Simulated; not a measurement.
# Bands of 1T-SnO₂ monolayer along high-symmetry lines

1T-SnO₂ monolayer, a = 3.215 Å in the plane. These bands were taken from a PBE calculation by the program (a plane-wave cutoff of 420 eV and 18 × 18 × 1 k-points). Zero is the top of the valence band.

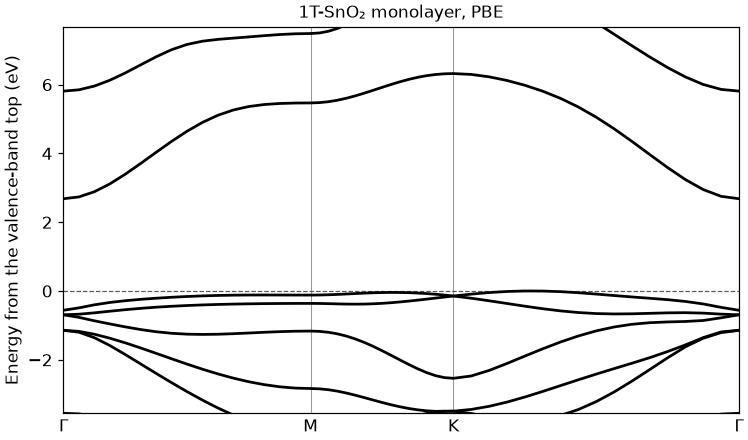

On the lines shown, the highest filled state is between K and Γ (about 25 % of the way from K), the lowest empty one at Γ. The gap between them is 2.68 eV and indirect; the smallest vertical gap is 3.23 eV, between Γ and M (about 6 % of the way from Γ). Gaps from PBE tend to fall short of measured ones, often by a third or more. Spin–orbit coupling is left out.

| point | highest filled (eV) | lowest empty (eV) | difference (eV) |
| --- | --- | --- | --- |
| Γ | −0.56 | 2.68 | 3.24 |
| M | −0.12 | 5.47 | 5.59 |
| K | −0.15 | 6.32 | 6.47 |

Cost of the run (SCF, bands and DOS, PBE-D3(BJ), SnO2, 3 atoms, k-mesh 18×18×1, cutoff 420 eV): 11 s of wall time on 2 threads of Arm Neoverse V1, shared host.
